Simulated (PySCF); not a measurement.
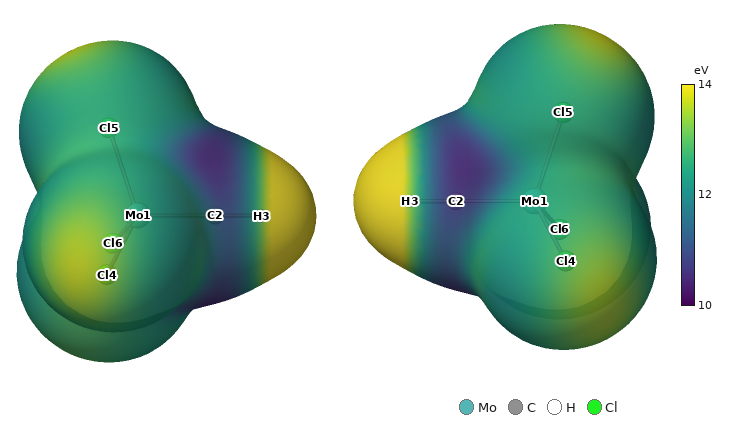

Mo(CH)Cl3 (CHCl$_{3}$Mo). Average local ionisation energy on the surface of electron density 0.001 a.u. (back view left, front view right).

Level of theory: CAM-B3LYP/def2-TZVP (PySCF), at a geometry from GFN2-xTB. Core potentials replace the inner electrons of Mo; spin–orbit coupling isn't included. This is a single-reference result, which may miss multireference character in this system. No frequency check shows the geometry to be a minimum. GFN2-xTB bond lengths at metals and heavier atoms can be off by up to 0.1 Å and shapes distorted, which carries into these values.

**Locate the minima of the map.**

The lowest value is 10.4 eV, 2.1 Å from C2, and at like points elsewhere. Further minima include 12.0 eV, 2.1 Å from Cl5, and at like points elsewhere. For comparison, the highest occupied orbital lies at −8.8 eV.

Cost: the PySCF run behind this (6 atoms in its input) took 40 s (wall time) on one thread of Arm Neoverse V1. The host was shared, so the time is rough.
